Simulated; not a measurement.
# Bands of GaSe along high-symmetry lines

A single layer of GaSe with a hexagonal cell, 4.8 Å from its lowest to its highest nuclei, with a = 3.772 Å in the plane. These bands were computed with PBE (a plane-wave cutoff of 420 eV and 6 × 6 × 1 k-points). Dots are the computed points. Zero is the top of the valence band.

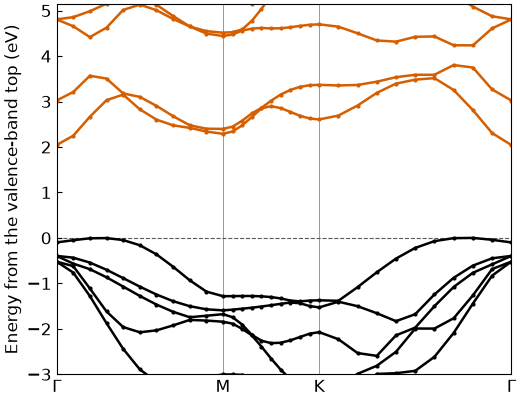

## Read from the plot

1. Where on the path does the valence band peak?
2. Where is the bottom of the conduction band?
3. Is the gap on this path direct, and how large is it?

## Answers

1. Between Γ and K (about 20 % of the way from Γ). Another maximum, between Γ and M (about 30 % of the way from Γ), lies only 4 meV lower.
2. At Γ.
3. Indirect, 2.04 eV; the smallest vertical gap is 2.14 eV.

Gaps from PBE tend to fall short of measured ones, often by a third or more. The run leaves out spin–orbit coupling, which splits some of these bands by up to a few tenths of an eV.

The run (SCF and bands, PBE, GaSe, 4 atoms, k-mesh 6×6×1, cutoff 420 eV) took 5.9 s on 1 × NVIDIA H100 80GB HBM3 (shared by up to 6 runs) with 2 threads of AMD EPYC 7R13 (Zen 3), shared host.
